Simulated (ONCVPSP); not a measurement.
## Pseudopotential generation for Te

Tellurium (Te, Z = 52), core [Kr] 4d10, reference valence 5s2 5p4, valence charge 6. Level asked for: ONCV potential, PBE, scalar-relativistic, made with ONCVPSP 4.0.1.

## Input file
```
# ATOM AND REFERENCE CONFIGURATION
# atsym  z   nc   nv     iexc    psfile
  Te 52.00    9    2        4      upf
#
#   n    l    f
    1    0    2.00
    2    0    2.00
    2    1    6.00
    3    0    2.00
    3    1    6.00
    3    2   10.00
    4    0    2.00
    4    1    6.00
    4    2   10.00
    5    0    2.00
    5    1    4.00
#
# PSEUDOPOTENTIAL AND OPTIMIZATION
# lmax
    2
#
#   l,   rc,      ep,       ncon, nbas, qcut
    0    1.70    0.00    4    9    3.80
    1    1.65    0.00    4    8    5.70
    2    1.35    0.40    3    6    7.60
#
# LOCAL POTENTIAL
# lloc, lpopt,  rc(5),   dvloc0
    4    5    1.00    0.00
#
# VANDERBILT-KLEINMAN-BYLANDER PROJECTORs
# l, nproj, debl
    0    3    3.60
    1    1    3.60
    2    2    0.80
#
# MODEL CORE CHARGE
# icmod, fcfact, rcfact
    3    4.75    1.25
#
# LOG DERIVATIVE ANALYSIS
# epsh1, epsh2, depsh
   -2.00    5.00    0.02
#
# OUTPUT GRID
# rlmax, drl
    6.00    0.01
#
# TEST CONFIGURATIONS
# ncnf
    4
# nvcnf
#   n    l    f
    2
    5    0    2.00
    5    1    3.00
#
    2
    5    0    2.00
    5    1    2.00
#
    2
    5    0    2.00
    5    1    1.00
#
    2
    5    0    0.00
    5    1    6.00
#
```

Hardware: 1 CPU thread, shared host.

Launched with:
```bash
oncvpsp.x < Te.dat > Te.out
```

## The program's output (extracts)
```
ONCVPSP  (Optimized Norm-Conservinng Vanderbilt PSeudopotential)
scalar-relativistic version 4.0.1

#   n    l    f        energy (Ha)
    1    0    2.00    -1.1623554E+03
    2    0    2.00    -1.7824669E+02
    2    1    6.00    -1.6000618E+02
    3    0    2.00    -3.5471808E+01
    3    1    6.00    -2.9543182E+01
    3    2   10.00    -2.0581524E+01
    4    0    2.00    -6.0411404E+00
    4    1    6.00    -4.2044566E+00
    4    2   10.00    -1.5307180E+00
    5    0    2.00    -5.5523108E-01
    5    1    4.00    -2.1877984E-01

Reference configufation results
  iterations    25
  all-electron total energy (Ha)   -6.79448158D+03

Begin loop to  construct optimized pseudo wave functions
and semi-local pseudopoentials for all angular momenta

   Wellstate for l =  0  n =  7
     eigenvalue =   3.0448
     asymptotic potential =   3.5448
     half-point radius =  3.2411

   Wellstate for l =  0  n =  8
     eigenvalue =   6.6448
     asymptotic potential =   7.1448
     half-point radius =  3.0351

Calculating optimized projector #   1

 for l=   0

    Fraction of norm inside rc  0.312341
    Optimizing pswf for qcut=   3.79 a_B^-1,  ecut=   7.18 Ha
    Residual kinetic energy error=  1.52D-03 Ha
 ERROR pspot:  first pseudo wave function has node,          program will stop
 ERROR pspot: try changing psp parameters for this l
```

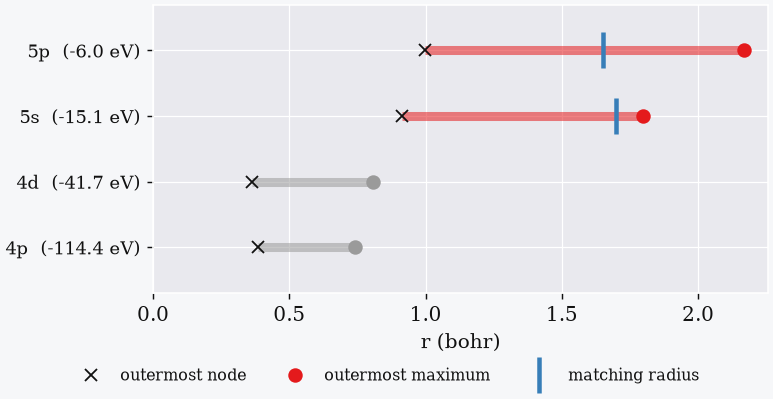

**Figure 1.** Outer shells of the all-electron reference atom: each bar runs from the outermost node (or the nucleus) to the outermost maximum of u(r); the tick is the radius chosen for the pseudo-wave. Shells without a tick have no pseudo-wave of their own. Levels, nodes and maxima are from ld1.x, scalar-relativistic.

- Radii against the shells: 5s: 1.70 bohr, between node and maximum; 5p: 1.65 bohr, between node and maximum.

## What the run reported

| quantity | value |
| --- | --- |
| outcome | ended with an error |

## Diagnosis

The generator stopped with the message “ERROR pspot: first pseudo wave function has node, program will stop”. In words: the optimised pseudo-wave of the first projector has a node, so the radial equation cannot be inverted for a potential. It was at work on the s channel when it stopped.

The ONCVPSP run behind this lasted 0.38 s of wall time on one thread (processor not recorded).
